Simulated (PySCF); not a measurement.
## Saddle-point search of CH$_{3}$F$_{4}$Si (charge −1)

CH$_{3}$F$_{4}$Si, charge −1, SMILES C[Si-](F)(F)(F)F, computed with B3LYP-D3(BJ)/def2-SVP saddle search from the GFN2-xTB point and Hessian, gas phase (PySCF 2.14.0).

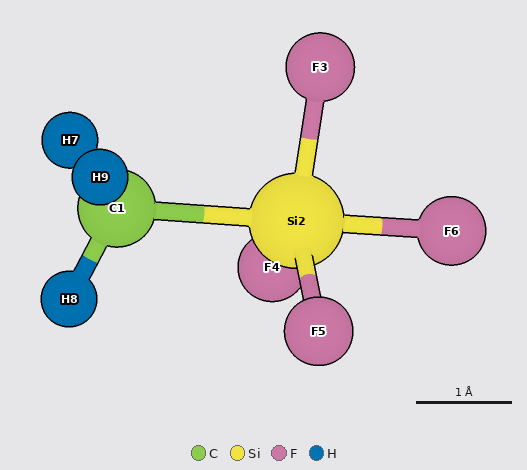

**Figure 1.** The structure as given in the input (ball-and-stick view, seen at a tilt; atoms are numbered from 1 in the order of the input). Bond lengths as drawn: C–H 1.09 Å, C–Si 1.94 Å and F–Si 1.66 Å.

## The input
```
{"job": {"xc": "B3LYP", "basis": "def2-SVP", "kind": "refine"}, "charge": -1, "multiplicity": 1}
C      1.092616     0.171193    -0.330539
Si    -0.741430    -0.116987     0.218403
F     -1.296380     1.144259    -0.711399
F     -0.410543     0.168112     1.817107
F     -0.734817    -1.688841    -0.322418
F     -2.324743    -0.369981     0.661553
H      1.432935     1.173965    -0.078216
H      1.769717    -0.531910     0.151350
H      1.212643     0.050188    -1.405841
```

The first line tells a small driver script what to run in PySCF; the rest is the geometry in Å.

Launched with:
```bash
OMP_NUM_THREADS=1 python <driver script> task.json out
```

## Output
```
step      E/eV     max force
  0    -19827.58449   1.0867
  1    -19827.64305   0.1447
  2    -19827.63449   0.2212
  3    -19827.62615   0.2113
  4    -19827.62505   0.1658
  5    -19827.61211   0.2323
  6    -19827.60737   0.2463
  7    -19827.61006   0.1301
  8    -19827.61068   0.1184
  9    -19827.61099   0.0235
 10    -19827.60926   0.1570
 11    -19827.61088   0.0392
 12    -19827.61104   0.0202
 13    -19827.61105   0.0088
```

## Trajectory as extended XYZ (Å, eV, eV/Å), 14 frames, from step=0 to step=13
```
9
Properties=species:S:1:pos:R:3:forces:R:3 step=0 energy=-19827.58449
C     1.0926    0.1712   -0.3305   -0.5740  -0.0900   0.1740
Si   -0.7414   -0.1170    0.2184   -0.0840  -0.0110   0.0460
F    -1.2964    1.1443   -0.7114    0.2660   0.4350  -0.4390
F    -0.4105    0.1681    1.8171    0.5430   0.1740   0.4070
F    -0.7348   -1.6888   -0.3224    0.4280  -0.3950  -0.3150
F    -2.3247   -0.3700    0.6616   -1.0360  -0.1790   0.2750
H     1.4329    1.1740   -0.0782    0.1290   0.5250   0.1430
H     1.7697   -0.5319    0.1513    0.3080  -0.3850   0.2670
H     1.2126    0.0502   -1.4058    0.0200  -0.0730  -0.5570
9
Properties=species:S:1:pos:R:3:forces:R:3 step=1 energy=-19827.64305
C     1.0750    0.1625   -0.3383   -0.0860  -0.0110   0.0280
Si   -0.7560   -0.1200    0.2229    0.0560   0.0410   0.0050
F    -1.2522    1.2179   -0.6677    0.0070  -0.1370  -0.0430
F    -0.4116    0.2105    1.8186    0.0400  -0.0270   0.0890
F    -0.6572   -1.7283   -0.2733   -0.0420   0.1250  -0.0220
F    -2.3702   -0.4051    0.6105   -0.0340  -0.0080  -0.0190
H     1.4299    1.1697   -0.0718    0.0060   0.1410   0.0320
H     1.7585   -0.5637    0.1282    0.0540  -0.1020   0.0640
H     1.1838    0.0565   -1.4293   -0.0010  -0.0210  -0.1360
9
Properties=species:S:1:pos:R:3:forces:R:3 step=2 energy=-19827.63449
C     1.0735    0.1711   -0.3418    0.0880  -0.0760  -0.0140
Si   -0.7525   -0.1142    0.2300    0.0000  -0.2200  -0.0230
F    -1.2401    1.1898   -0.7146    0.0070  -0.0040  -0.0040
F    -0.4261    0.1935    1.8319    0.0350   0.0890   0.0570
F    -0.6287   -1.7456   -0.1790   -0.0810   0.1500  -0.0770
F    -2.3815   -0.3791    0.5774    0.0180  -0.0270   0.0200
H     1.4537    1.1576   -0.0188   -0.0200   0.0000  -0.0310
H     1.7521   -0.6058    0.0613   -0.0550   0.0860  -0.0060
H     1.1495    0.1328   -1.4464    0.0070   0.0030   0.0790
9
Properties=species:S:1:pos:R:3:forces:R:3 step=3 energy=-19827.62615
C     1.0776    0.1594   -0.3396    0.1610  -0.0520  -0.0270
Si   -0.7484   -0.1211    0.2349   -0.0530   0.0430   0.0700
F    -1.2412    1.1855   -0.6931   -0.0290   0.0440  -0.1160
F    -0.4529    0.2896    1.8257    0.0540  -0.1310  -0.0700
F    -0.6202   -1.7452   -0.1925   -0.0070   0.0200  -0.0240
F    -2.3728   -0.4214    0.5733   -0.0040   0.0050   0.0770
H     1.4696    1.1330    0.0162   -0.0390  -0.0900  -0.0690
H     1.7537   -0.6430    0.0250   -0.1020   0.1800  -0.0430
H     1.1345    0.1631   -1.4498    0.0190  -0.0180   0.2010
9
Properties=species:S:1:pos:R:3:forces:R:3 step=4 energy=-19827.62505
C     1.0755    0.1597   -0.3509   -0.0240  -0.0370   0.0060
Si   -0.7464   -0.1184    0.2353   -0.1650   0.0160  -0.0040
F    -1.2178    1.2518   -0.6220   -0.0100  -0.0580  -0.0750
F    -0.4666    0.2289    1.8345    0.1060  -0.0480   0.0660
F    -0.6053   -1.7507   -0.1656    0.0000   0.0400  -0.0370
F    -2.3840   -0.4202    0.5217    0.0630   0.0350   0.0030
H     1.4478    1.1570   -0.0613    0.0030   0.0440  -0.0020
H     1.7603   -0.6017    0.0620    0.0070   0.0120   0.0160
H     1.1365    0.0936   -1.4536    0.0200  -0.0040   0.0250
9
Properties=species:S:1:pos:R:3:forces:R:3 step=5 energy=-19827.61211
C     1.0707    0.1595   -0.3631   -0.0360  -0.0510  -0.0390
Si   -0.7466   -0.1177    0.2371   -0.0790  -0.0700   0.0130
F    -1.1938    1.2918   -0.5861   -0.0030  -0.1280   0.0110
F    -0.4880    0.2065    1.8425    0.0600   0.0000   0.0390
F    -0.5680   -1.7753   -0.0761   -0.0820   0.2170  -0.0120
F    -2.3946   -0.4159    0.4525    0.1180  -0.0050  -0.0490
H     1.4470    1.1552   -0.0710   -0.0120   0.0190  -0.0060
H     1.7573   -0.6096    0.0317   -0.0020   0.0220   0.0180
H     1.1158    0.1056   -1.4675    0.0350  -0.0030   0.0260
9
Properties=species:S:1:pos:R:3:forces:R:3 step=6 energy=-19827.60737
C     1.0645    0.1555   -0.3767    0.0460   0.0670  -0.0300
Si   -0.7431   -0.1172    0.2490   -0.1410   0.1190  -0.0300
F    -1.1585    1.3454   -0.5094   -0.0440  -0.1420   0.1160
F    -0.5070    0.1632    1.8669   -0.0190   0.0080  -0.0960
F    -0.5489   -1.7720   -0.0277   -0.0570  -0.0280   0.0000
F    -2.4037   -0.4198    0.3690    0.2400   0.0540  -0.0130
H     1.4243    1.1742   -0.1372   -0.0230  -0.0870  -0.0110
H     1.7682   -0.5836    0.0456   -0.0160   0.0200  -0.0010
H     1.1042    0.0543   -1.4796    0.0150  -0.0100   0.0660
9
Properties=species:S:1:pos:R:3:forces:R:3 step=7 energy=-19827.61006
C     1.0635    0.1554   -0.3813    0.0120   0.0410  -0.0170
Si   -0.7465   -0.1124    0.2385    0.0800  -0.0180   0.0450
F    -1.1788    1.3601   -0.4787    0.0430  -0.0630  -0.0060
F    -0.4954    0.1630    1.8521    0.0170   0.0020   0.0270
F    -0.5564   -1.7720   -0.0481    0.0140   0.0590  -0.0150
F    -2.3904   -0.4240    0.3752   -0.1290   0.0000  -0.0170
H     1.4167    1.1781   -0.1547   -0.0100  -0.0530  -0.0130
H     1.7578   -0.5732    0.0750   -0.0350   0.0320  -0.0150
H     1.1296    0.0249   -1.4781    0.0070   0.0000   0.0110
9
Properties=species:S:1:pos:R:3:forces:R:3 step=8 energy=-19827.61068
C     1.0610    0.1572   -0.3887    0.0250   0.0000  -0.0140
Si   -0.7438   -0.1113    0.2460   -0.0940   0.0020  -0.0580
F    -1.1656    1.3780   -0.4402    0.0010  -0.0080   0.0130
F    -0.5039    0.1460    1.8624   -0.0080  -0.0030   0.0230
F    -0.5439   -1.7682   -0.0343   -0.0170  -0.0140   0.0230
F    -2.3996   -0.4253    0.3402    0.1170   0.0160  -0.0080
H     1.4118    1.1850   -0.1873   -0.0030  -0.0290  -0.0050
H     1.7556   -0.5594    0.0848   -0.0090   0.0260  -0.0230
H     1.1284   -0.0019   -1.4828   -0.0130   0.0100   0.0480
9
Properties=species:S:1:pos:R:3:forces:R:3 step=9 energy=-19827.61099
C     1.0619    0.1573   -0.3846    0.0070  -0.0070   0.0050
Si   -0.7447   -0.1133    0.2438    0.0140   0.0000   0.0160
F    -1.1672    1.3639   -0.4643   -0.0030   0.0230  -0.0040
F    -0.4999    0.1503    1.8608   -0.0060   0.0020  -0.0180
F    -0.5519   -1.7704   -0.0388   -0.0010  -0.0020   0.0010
F    -2.3959   -0.4201    0.3561   -0.0090  -0.0120   0.0050
H     1.4129    1.1818   -0.1708    0.0000  -0.0070  -0.0010
H     1.7587   -0.5635    0.0774    0.0010   0.0030  -0.0060
H     1.1259    0.0140   -1.4797   -0.0030   0.0000   0.0030
9
Properties=species:S:1:pos:R:3:forces:R:3 step=10 energy=-19827.60926
C     1.0653    0.1536   -0.3811   -0.0560   0.0170  -0.0040
Si   -0.7441   -0.1124    0.2443   -0.0910  -0.0580  -0.1140
F    -1.1734    1.3558   -0.4838    0.0110  -0.0770   0.0150
F    -0.5095    0.1827    1.8518    0.0420  -0.0020   0.1380
F    -0.5457   -1.7731   -0.0279   -0.0070   0.0460   0.0150
F    -2.3960   -0.4338    0.3659    0.0760   0.0570  -0.0350
H     1.4279    1.1657   -0.1357    0.0130   0.0370   0.0010
H     1.7598   -0.5887    0.0465    0.0010  -0.0150   0.0240
H     1.1158    0.0502   -1.4800    0.0100  -0.0060  -0.0390
9
Properties=species:S:1:pos:R:3:forces:R:3 step=11 energy=-19827.61088
C     1.0623    0.1568   -0.3841    0.0050   0.0080  -0.0040
Si   -0.7447   -0.1122    0.2442   -0.0220   0.0050  -0.0320
F    -1.1686    1.3678   -0.4587   -0.0030  -0.0080   0.0010
F    -0.4993    0.1503    1.8597    0.0000  -0.0030   0.0230
F    -0.5533   -1.7672   -0.0486    0.0080  -0.0220   0.0060
F    -2.3962   -0.4236    0.3587    0.0150   0.0210   0.0010
H     1.4119    1.1833   -0.1777    0.0030  -0.0060  -0.0020
H     1.7595   -0.5594    0.0846   -0.0030   0.0020  -0.0060
H     1.1283    0.0043   -1.4781   -0.0040   0.0040   0.0130
9
Properties=species:S:1:pos:R:3:forces:R:3 step=12 energy=-19827.61104
C     1.0625    0.1565   -0.3837    0.0010   0.0030   0.0000
Si   -0.7446   -0.1132    0.2442   -0.0110   0.0080  -0.0150
F    -1.1683    1.3625   -0.4679   -0.0020  -0.0020   0.0030
F    -0.5007    0.1554    1.8595    0.0000  -0.0010   0.0090
F    -0.5521   -1.7696   -0.0396    0.0050  -0.0150   0.0010
F    -2.3959   -0.4229    0.3590    0.0070   0.0100   0.0020
H     1.4149    1.1796   -0.1659    0.0020  -0.0020  -0.0010
H     1.7594   -0.5667    0.0739    0.0010  -0.0010  -0.0010
H     1.1248    0.0185   -1.4795   -0.0020  -0.0010   0.0030
9
Properties=species:S:1:pos:R:3:forces:R:3 step=13 energy=-19827.61105
C     1.0625    0.1569   -0.3832    0.0030   0.0000  -0.0020
Si   -0.7449   -0.1131    0.2436    0.0030  -0.0020   0.0080
F    -1.1696    1.3614   -0.4697    0.0020   0.0050  -0.0010
F    -0.5000    0.1547    1.8597   -0.0020  -0.0010  -0.0070
F    -0.5522   -1.7698   -0.0415   -0.0030   0.0010   0.0010
F    -2.3958   -0.4217    0.3611   -0.0010  -0.0020   0.0020
H     1.4156    1.1798   -0.1658    0.0000  -0.0020  -0.0010
H     1.7592   -0.5665    0.0748   -0.0020   0.0010  -0.0020
H     1.1250    0.0182   -1.4789   -0.0010   0.0000   0.0030
```

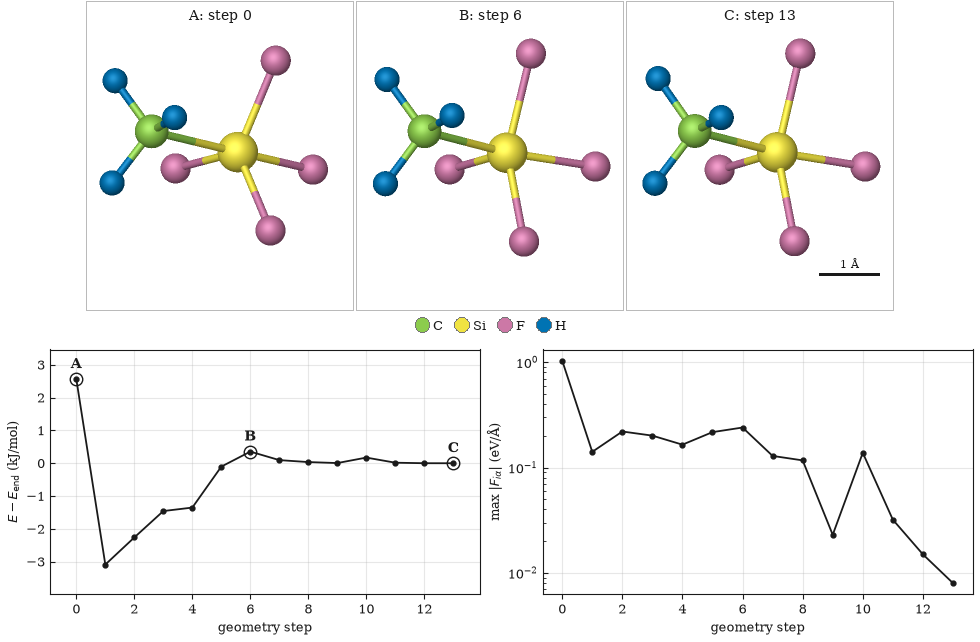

**Figure 2.** Frames of the saddle-point search (ball-and-stick view, seen at a tilt) above the curves, on which the letters mark them (steps are counted from 0).

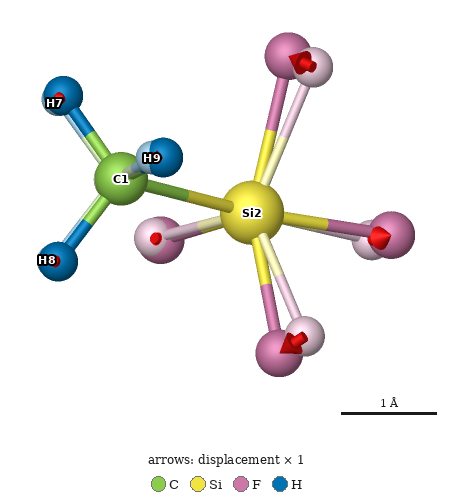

**Figure 3.** Start (faint) and end (solid) with the displacements as red arrows, at true length (ball-and-stick view, seen at a tilt). The two geometries are laid on each other by the best rigid fit. After 13 geometry steps the energy has fallen by 2.56 kJ/mol. Largest force component: 1 eV/Å at the start, 0.008 eV/Å at the end. The largest moves after the best rigid fit, 0.35 Å, are those of F3 and F5. Largest moves by element: F 0.35 Å, H 0.11 Å, C 0.06 Å, Si 0.02 Å. Among the contacts that change: Si2–F3 1.662 → 1.692 Å, Si2–F6 1.664 → 1.684 Å, C1–H9 1.089 → 1.106 Å, C1–H7 1.089 → 1.104 Å. Among the angles that change: F3–Si2–F5 122.5° → 144.2°, C1–Si2–F6 179.0° → 164.9°, F3–Si2–F4 118.4° → 107.9°. (Atoms are counted from 1 in the order of the input.)

## Summary

- outcome: converged
- total energy: −728.651272 hartree
- hardware: 1 CPU thread, shared host
- wall time: 65 s
- peak memory: 0.53 GiB

Hardware: one thread of Intel Xeon Platinum 8488C. The machine was shared with other jobs.
